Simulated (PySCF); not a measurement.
# C3H12Si4 (SMILES C/C=C\[SiH]1[SiH2][SiH2][SiH2]1): what the fields show

```xyz
19

C    -2.0048   -0.5938    0.7834
C    -2.3864    0.0533   -0.5045
C    -1.5573    0.5878   -1.3928
Si    0.3196    0.6813   -1.2740
Si    1.2242    1.6421    0.6942
Si    2.2931   -0.3990    1.1828
Si    1.4755   -1.3359   -0.8172
H    -0.9279   -0.6070    0.9319
H    -2.3758   -1.6189    0.8068
H    -2.4664   -0.0626    1.6167
H    -3.4567    0.0640   -0.6889
H    -2.0036    1.0191   -2.2813
H     0.6914    1.3561   -2.5353
H     2.1169    2.7933    0.4964
H     0.2761    2.1399    1.7016
H     3.7520   -0.3635    1.3472
H     1.8470   -1.0659    2.4156
H     0.6722   -2.5607   -0.6928
H     2.5010   -1.7205   -1.7973
```

Geometry: GFN2-xTB.

The calculation used PBE0/pcSseg-1, SCF density, gas phase, non-relativistic in PySCF.

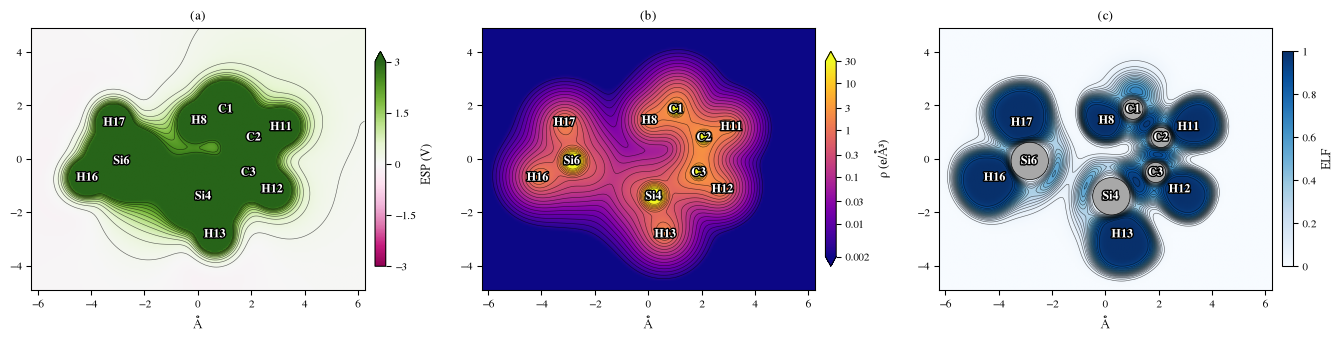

Figure 1. (a) electrostatic potential; (b) total electron density; (c) electron localisation function on the plane of atoms C2, C3 and Si4. Grey discs cover the atomic cores in the ELF map.

Q: Interpret the plot.

A:
- The plane passes through C, Si and H nuclei.
- C–C (1.33 Å): ρ is about 2.3 e/Å³ halfway; the ELF peaks at about 0.90 between the atoms (a short, multiple covalent bond).
- C–Si (1.88 Å): ρ at the midpoint is about 0.91 e/Å³; the ELF peaks at about 0.95 between the atoms (a shared electron pair).
- C–H (1.08 Å): ρ is about 2 e/Å³ halfway; the ELF climbs to about 1 towards the hydrogen, as it does in any bond to H (a covalent bond by its length).
- C–C (1.49 Å): the density is about 1.7 e/Å³ at the midpoint; the ELF peaks at about 0.95 between the atoms (a covalent bond).
- Si–H (1.47 Å): ρ at the midpoint is about 0.78 e/Å³; the ELF climbs to about 1 towards the hydrogen.
- The potential has no marked negative region in this plane.

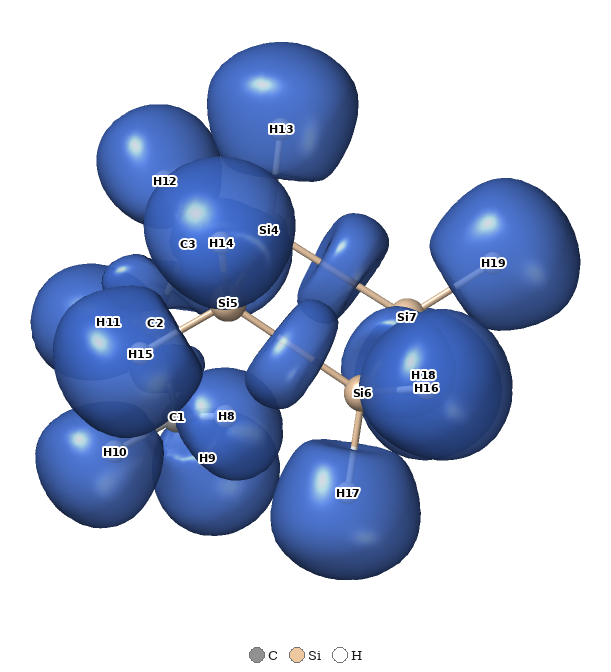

Figure 2. Isosurface of the ELF at 0.75 (blue), seen at an oblique angle. Core shells and regions of very low density are left out.

Q: Describe the localisation domains.

A: At this value the surface marks out two regions between bonded C–C atoms (shared pairs), one region between bonded C–Si atoms (shared pairs), four regions between bonded Si–Si atoms (shared pairs) and twelve regions around hydrogen nuclei.

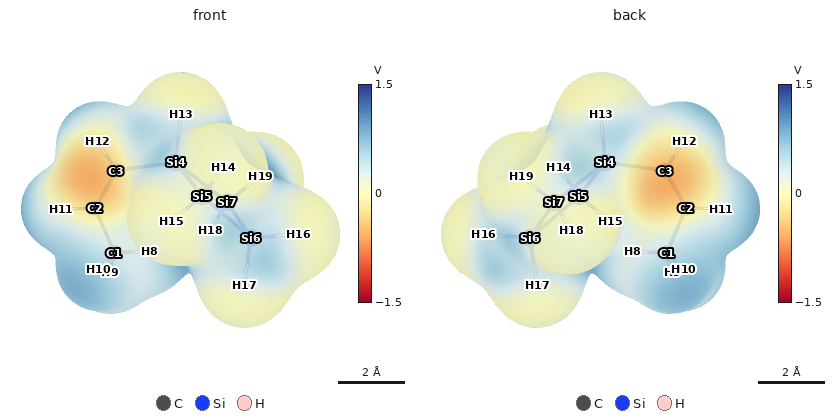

Figure 3. The electrostatic potential painted on the density surface at 0.002 e/bohr³, seen from the front and from behind; the colour scale runs from red (negative) to blue (positive).

Q: Which sites attract a positive test charge, and which a negative one?

A: A positive charge is drawn to the negative regions and a negative charge to the positive ones. The most negative region (about −0.6 V, or −14 kcal/mol for a unit charge) lies over the π face of C2 and C3, the most positive (about +1.3 V, or +30 kcal/mol for a unit charge) over Si4, Si5, Si6 and Si7.

Q: How polar is the molecule by this calculation?

A: Its dipole moment is 1.30 D.

Timing: the PBE0/pcSseg-1 NMR shielding run behind this (19 atoms in its input) took 60 s of wall time on one thread of Arm Neoverse V1, with a peak memory of 1 GiB. The host was shared with other jobs, which can slow a run.
